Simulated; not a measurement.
**One shape, several levels: GeH4 (germane)**

Wanted: a comparison of 5 runs (UHF/STO-3G, B2PLYP/STO-3G, UPBE/STO-3G, UMP2/STO-3G, CCSD/STO-3G) of GeH4 (germane). 

The calculation is run with an electronic-structure code.

### 1 The system as given

GeH4 has 5 atoms, charge 0, and is taken as a singlet. As SMILES, `[GeH4]`. The H3–Ge1 distance was set to 1.918 Å, away from the relaxed value.

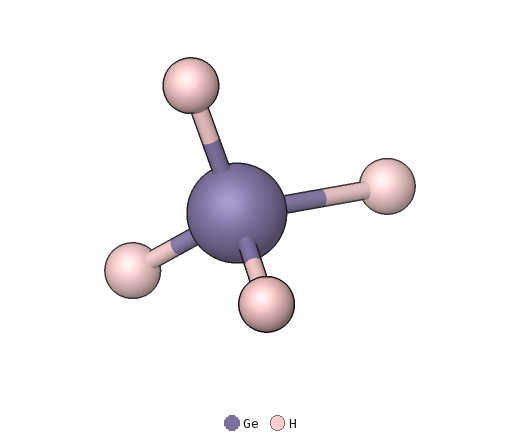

Viewed from a chosen angle; germanium purple, hydrogen pink.

### 2 The energy at UHF/STO-3G (run 1)

File molecule.yaml:

```yaml
basis:
  gaussian:
    orbitals: STO-3G
crystal:
  periodic: [false, false, false]
  atoms:
    - {symbol: Ge, position_ang: [0.309840, 0.007625, -0.226061]}
    - {symbol: H, position_ang: [1.457840, -0.748775, 0.454539]}
    - {symbol: H, position_ang: [-1.238800, -0.030000, 0.904200]}
    - {symbol: H, position_ang: [-0.019460, -0.661575, -1.566661]}
    - {symbol: H, position_ang: [0.729540, 1.462925, -0.470161]}
magnetization:
  spin_polarized: true
hamiltonian:
  xc: hf
accuracy: high
```

The run is started by

```
dft run molecule.yaml --threads 1 --pin off --max-ram 2610MiB --events-out events.jsonl --progress --plain --runs-dir runs
```

Standard output:

```text
Warning: RAYON_NUM_THREADS=1 ignored (pool sized by the plan → 1); use --threads N
Functional definition: HF
  name "HF"
  exchange = exact_x
  correlation = 0
285 factors; integrals over basis functions are off by at most 1.9e-8 eV
mean field evaluation 1: about -55892.3244 eV, gradient 4.4e0 eV
mean field evaluation 2: about -55892.3151 eV, gradient 4.4e0 eV
mean field evaluation 4: about -55892.5642 eV, gradient 2.0e-1 eV
mean field evaluation 8: about -55892.5644 eV, gradient 8.1e-6 eV
mean field -55892.56442122 eV, -2054.0138571389 hartree, gradient 2.6e-8 eV, S^2 0.000000; 0 other end points of the search recorded, 0 dependent functions left out
reference -55892.56442122 eV, -2054.0138571389 hartree; 18, 18 occupied and 4, 4 virtual orbitals, 285 factors
Total energy: -55892.56442122 eV, -2054.0138571389 hartree
```

Run time: 0.14 s. Hardware: 1 thread of Arm Neoverse V1, shared host.

### 3 The energy at B2PLYP/STO-3G (run 2)

File run.yaml:

```yaml
crystal:
  periodic: [false, false, false]
  atoms:
    - {symbol: Ge, position_ang: [0.309840, 0.007625, -0.226061]}
    - {symbol: H, position_ang: [1.457840, -0.748775, 0.454539]}
    - {symbol: H, position_ang: [-1.238800, -0.030000, 0.904200]}
    - {symbol: H, position_ang: [-0.019460, -0.661575, -1.566661]}
    - {symbol: H, position_ang: [0.729540, 1.462925, -0.470161]}
basis:
  gaussian:
    orbitals: STO-3G
accuracy: high
hamiltonian:
  xc: {name: B2PLYP}
correlation:
  frozen_orbitals: {Ge: 9, H: 0}
```

The run is started by

```
dft run run.yaml --threads 1 --pin off --max-ram 2610MiB --events-out events.jsonl --progress --plain --runs-dir runs
```

Standard output:

```text
Warning: RAYON_NUM_THREADS=1 ignored (pool sized by the plan → 1); use --threads N
Functional definition: B2PLYP
  name "B2PLYP"
  parameter a = 0.53
  parameter c = 0.27
  exchange = (1 - a)*b88_x + a*exact_x
  correlation = (1 - c)*lyp_c + c*(mp2_os + mp2_ss)
285 factors; integrals over basis functions are off by at most 1.9e-8 eV
mean field evaluation 1: about -55919.8734 eV, gradient 7.3e0 eV
mean field evaluation 2: about -55919.8416 eV, gradient 7.2e0 eV
mean field evaluation 4: about -55920.1129 eV, gradient 3.4e-1 eV
mean field evaluation 8: about -55920.1129 eV, gradient 1.2e-3 eV
mean field -55920.11287723 eV, -2055.0262442241 hartree, gradient 4.1e-8 eV, S^2 0.000000; 0 other end points of the search recorded, 0 dependent functions left out
9 core orbitals not correlated: weight in the atoms' cores, before any rotation towards them, 1.000 or more for the frozen orbitals, at most 0.000 for the correlated occupied ones
reference -55920.11289324 eV, -2055.0262448126 hartree; 9, 9 occupied and 4, 4 virtual orbitals, 285 factors
second order -1.86706176 eV of doubles, -0.00000000 eV of singles
Total energy: -55920.61699991 eV, -2055.0447703912 hartree
```

It took 1.4 s on 1 thread of Arm Neoverse V1, shared host; peak memory 0.093 GiB.

Runs 3 to 4 aren't shown in full; the table further down has their settings and results.

### 4 A single-point energy at CCSD/STO-3G (run 5)

run.yaml, as its differences from that of step 3:

```diff
@@ -11,6 +11,7 @@
     orbitals: STO-3G
+correlation:
+  method: ccsd
+  frozen_orbitals: {Ge: 9, H: 0}
 accuracy: high
-hamiltonian:
-  xc: {name: B2PLYP}
-correlation:
-  frozen_orbitals: {Ge: 9, H: 0}
+scf:
+  omitted_lower_state_checks: [cluster_reference, increment]
```

The run is started by

```
dft run run.yaml --threads 1 --pin off --max-ram 2610MiB --events-out events.jsonl --progress --plain --runs-dir runs
```

Standard output:

```text
Warning: RAYON_NUM_THREADS=1 ignored (pool sized by the plan → 1); use --threads N
[... 11 lines left out ...]
9 core orbitals not correlated: weight in the atoms' cores, before any rotation towards them, 1.000 or more for the frozen orbitals, at most 0.000 for the correlated occupied ones
[... 20 lines left out ...]
Total energy: -55894.74529990 eV, -2054.0940029521 hartree
Checks for a lower state left out: cluster_reference, increment
```

Run time: 0.18 s. Hardware: 1 thread of Arm Neoverse V1, shared host.

### 5 Overview of the runs

```csv
run,level,frozen core orbitals,energy (Eh),wall time
1,UHF/STO-3G,–,-2054.013857,0.14 s
2,B2PLYP/STO-3G,9,-2055.044770,1.4 s
3,UPBE/STO-3G,–,-2054.999618,1.6 s
4,UMP2/STO-3G,9,-2054.065074,0.14 s
5,CCSD/STO-3G,9,-2054.094003,0.18 s
```

### 6 Summary of results

| quantity | value |
| --- | --- |
| run 5: total energy | -2054.09400 Eh |
| run 5: correlation energy (9 core orbitals frozen) | -80.1 mEh |
| run 5: T1 diagnostic | 0.003 |

What this shows: Below the UHF energy at the same shape and in the same basis (STO-3G): UMP2 -51.2 mEh; CCSD -80.1 mEh. Totals of different functionals can't be ranked against each other. In runs 1, 2, 3, 4, 5 the basis is minimal, so dipoles, gaps and forces are rough. All runs together took 3.5 s, the longest 1.6 s.
